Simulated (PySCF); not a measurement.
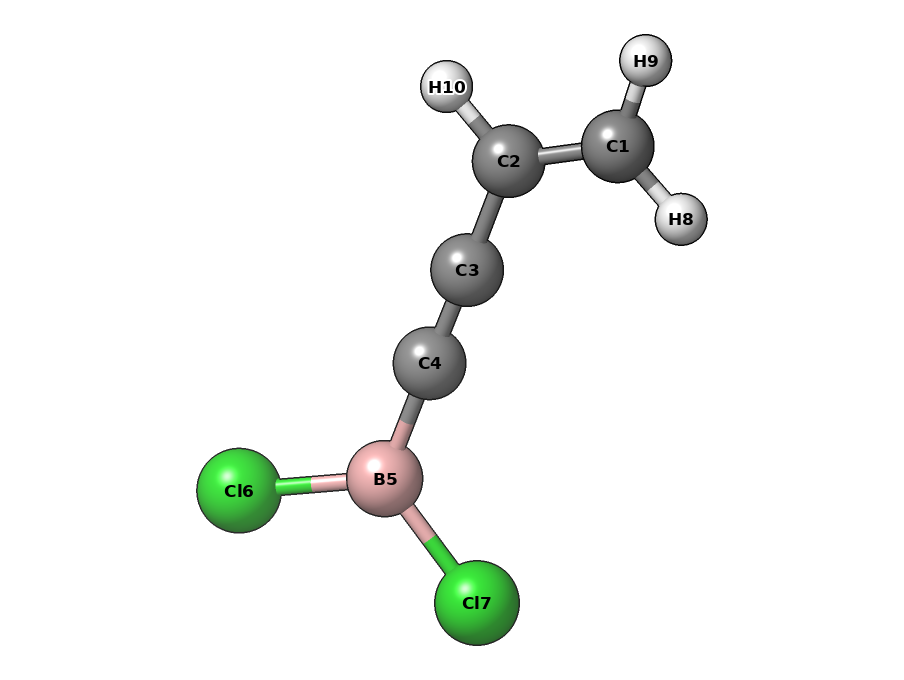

The geometry was computed by an optimisation with PBE0-D3(BJ)/def2-SVP. No frequency run is at hand to confirm it as a minimum. Properties computed with delta-SCF UKS SCAN, pcX-2 on the ionised atom, pcseg-1 elsewhere, spin-free X2C (PySCF 2.14.0).

Give the core-electron binding energies (to vacuum; p and d levels without spin–orbit splitting) of C1 1s, C2 1s, C3 1s, C4 1s, B5 1s, Cl6 1s, Cl6 2p.

| atom | level | binding energy (eV) |
| --- | --- | --- |
| C1 | 1s | 290.8 |
| C2 | 1s | 291.8 |
| C3 | 1s | 291.0 |
| C4 | 1s | 290.3 |
| B5 | 1s | 198.0 |
| Cl6 | 1s | 2828.8 |
| Cl6 | 2p | 206.7 |

The PySCF run behind this (10 atoms in its input) took 66 s (wall time) on one thread of Arm Neoverse N1, with a peak memory of 0.57 GiB. The host was shared with other jobs.
